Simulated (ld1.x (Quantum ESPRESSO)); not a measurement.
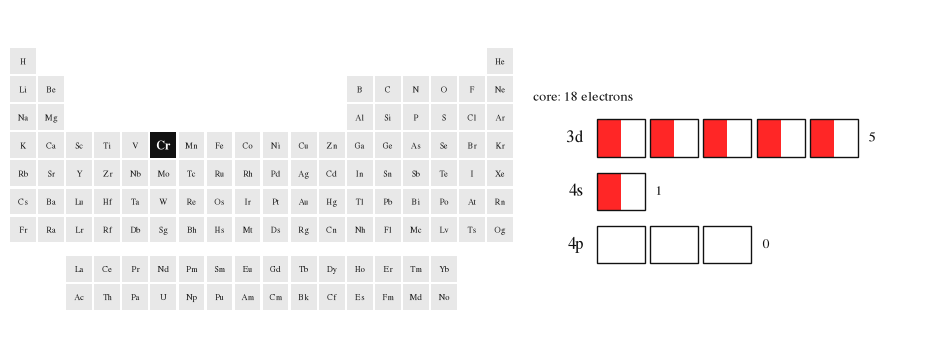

*Left, the place of chromium in the periodic table; right, the valence shells of the reference configuration: a box for each of the 2l + 1 orbitals, shaded by the share of the shell that is filled, with the electron count at the right.*

## Run report: Cr, pseudopotential generation

Chromium (Cr, Z = 24), core [Ar], reference valence 3d5 4s1 4p0, valence charge 6. Level asked for: PAW potential, LDA (PZ), scalar-relativistic, made with ld1.x (Quantum ESPRESSO) 7.5.

## Outcome

- outcome: ended with an error
- hardware: 1 CPU thread, shared host
- wall time: 0.74 s

## Diagnosis

The generator stopped with the message “new_paw_hamiltonian: negative rho”. In words: the spherical valence density built from the smooth waves and the augmentation charge turned negative at some radius.

## The input
```
 &input
   title='Cr', zed=24., rel=1, dft='PZ', iswitch=3,
   config='[Ar] 3d5 4s1 4p0 4f-2',
   nld=4, rlderiv=3.50, eminld=-2.0, emaxld=5.0, deld=0.02
 /
 &inputp
   pseudotype=3, lpaw=.true., tm=.true., lloc=-1, rcloc=1.10,
   nlcc=.true., new_core_ps=.true., rcore=0.80,
   which_augfun='PSQ', rmatch_augfun_nc=.true.,
   file_pseudopw='Cr.UPF', file_wfcaegen='ae.wfc', file_wfcncgen='nc.wfc', file_beta='beta', file_chi='chi', file_wfcusgen='us.wfc'
 /
8
4S  1  0   1.00   0.00  2.75  3.00  0.0
4S  1  0   0.00   5.00  2.75  3.00  0.0
4P  2  1   0.00   0.00  2.35  3.20  0.0
4P  2  1   0.00   0.30  2.35  3.20  0.0
3D  3  2   5.00   0.00  0.85  1.10  0.0
3D  3  2   0.00   0.35  0.85  1.10  0.0
4F  4  3  -2.00   0.25  2.35  2.75  0.0
4F  4  3  -2.00   3.00  2.35  2.75  0.0
 &test
   configts(1)='3d5 4s1 4p0'
 /
```

Command:
```bash
ld1.x < Cr.in > Cr.out
```

## The program's output
```
     Program LD1 v.7.5
     --------------------------- All-electron run ----------------------------

     Cr
     scalar relativistic calculation

     atomic number is 24.00
     dft =PZ   lsd =0 sic =0 latt =0  beta=0.20 tr2=1.0E-14
     Exchange-correlation= PZ
                           (   1   1   0   0   0   0   0)
     mesh =1183 r(mesh) =  99.18097 a.u. xmin = -7.00 dx = 0.01250
     1 Ry =  13.60569312 eV, c = 137.03599908

     n l     nl                  e(Ry)          e(Ha)          e(eV)
     1 0     1S 1( 2.00)      -431.1969      -215.5985     -5866.7332
     2 0     2S 1( 2.00)       -48.9119       -24.4560      -665.4807
     2 1     2P 1( 6.00)       -41.1822       -20.5911      -560.3124
     3 0     3S 1( 2.00)        -5.4065        -2.7033       -73.5597
     3 1     3P 1( 6.00)        -3.3330        -1.6665       -45.3484
     3 2     3D 1( 5.00)        -0.2301        -0.1151        -3.1307
     4 0     4S 1( 1.00)        -0.3086        -0.1543        -4.1985
     4 1     4P 1( 0.00)        -0.0795        -0.0398        -1.0823

     final scf error:  9.3E-15 reached in  26 iterations

     Etot =   -2096.955018 Ry,   -1048.477509 Ha,  -28530.526465 eV

     Ekin =    2117.105791 Ry,    1058.552896 Ha,   28804.691704 eV
     Encl =   -5008.495059 Ry,   -2504.247529 Ha,  -68144.046779 eV
     Eh   =     887.467099 Ry,     443.733550 Ha,   12074.605009 eV
     Exc  =     -93.032849 Ry,     -46.516425 Ha,   -1265.776399 eV

     normalization and overlap integrals

     s(1S/1S) =  1.000000  <r> =   0.0637  <r2> =    0.0055  r(max) =   0.0417
     s(2S/2S) =  1.000000  <r> =   0.2939  <r2> =    0.1021  r(max) =   0.2428
     s(2P/2P) =  1.000000  <r> =   0.2602  <r2> =    0.0834  r(max) =   0.1988
     s(3S/3S) =  1.000000  <r> =   0.9036  <r2> =    0.9446  r(max) =   0.7764
     s(3P/3P) =  1.000000  <r> =   0.9672  <r2> =    1.1077  r(max) =   0.7961
     s(3D/3D) =  1.000000  <r> =   1.5117  <r2> =    3.2908  r(max) =   0.8369
     s(4S/4S) =  1.000000  <r> =   3.3938  <r2> =   13.4272  r(max) =   2.7441
     s(4P/4P) =  1.000000  <r> =   5.0376  <r2> =   30.4238  r(max) =   3.8457

     ------------------------ End of All-electron run ------------------------

     --------------------- Generating PAW atomic setup --------------------

      Generating local potential from pseudized AE potential:
      Matching radius rcloc =   1.1000

      Local pseudo, rcloc= 1.102 Estimated cut-off energy=    20.39 Ry

      Computing core charge for nlcc:

       r > 0.81 : true rho core
      Core charge pseudized with two Bessel functions
      Integrated core pseudo-charge :   9.20
      Wfc-us  4S rcutus= 2.995  Estimated cut-off energy=     5.08 Ry
      Wfc-us  4S rcutus= 2.995  Estimated cut-off energy=     6.71 Ry
      Wfc-us  4P rcutus= 3.228  Estimated cut-off energy=     7.01 Ry
      Wfc-us  4P rcutus= 3.228  Estimated cut-off energy=     7.64 Ry
      Wfc-us  3D rcutus= 1.102  Estimated cut-off energy=    92.69 Ry
      Wfc-us  3D rcutus= 1.102  Estimated cut-off energy=    94.57 Ry
      Wfc-us  4F rcutus= 2.779  Estimated cut-off energy=    18.01 Ry
      Wfc-us  4F rcutus= 2.779  Estimated cut-off energy=    21.92 Ry

     Required augmentation: PSQ   radius:    3.200000
      Problem with multipole  8  3:  8  3 l3=  6     -0.0000121

     Q pseudized with Bessel functions
     Expected ecutrho=     591.7100 due to l1=  2   l2=  3

 %%%%%%%%%%%%%%%%%%%%%%%%%%%%%%%%%%%%%%%%%%%%%%%%%%%%%%%%%%%%%%%%%%%%%%%%%%%%%%
     Error in routine new_paw_hamiltonian (1):
     negative rho
 %%%%%%%%%%%%%%%%%%%%%%%%%%%%%%%%%%%%%%%%%%%%%%%%%%%%%%%%%%%%%%%%%%%%%%%%%%%%%%

     stopping ...
```

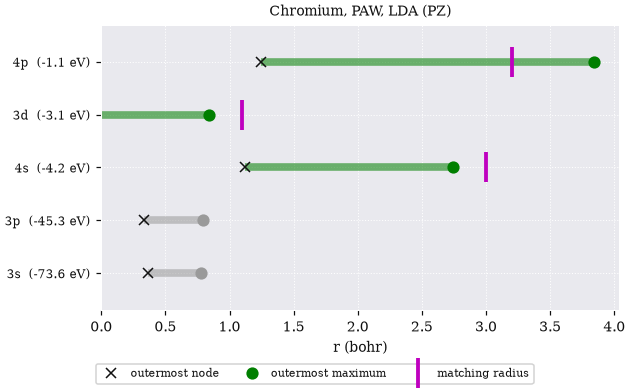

*Outer shells of the all-electron reference atom: each bar runs from the outermost node (or the nucleus) to the outermost maximum of u(r); the tick is the radius chosen for the pseudo-wave. Shells without a tick have no pseudo-wave of their own. Levels, nodes and maxima are from ld1.x, scalar-relativistic.*

- Radii against the shells: 4s: 3.00 bohr, outside the maximum; 3d: 1.10 bohr, outside the maximum; 4p: 3.20 bohr, between node and maximum.
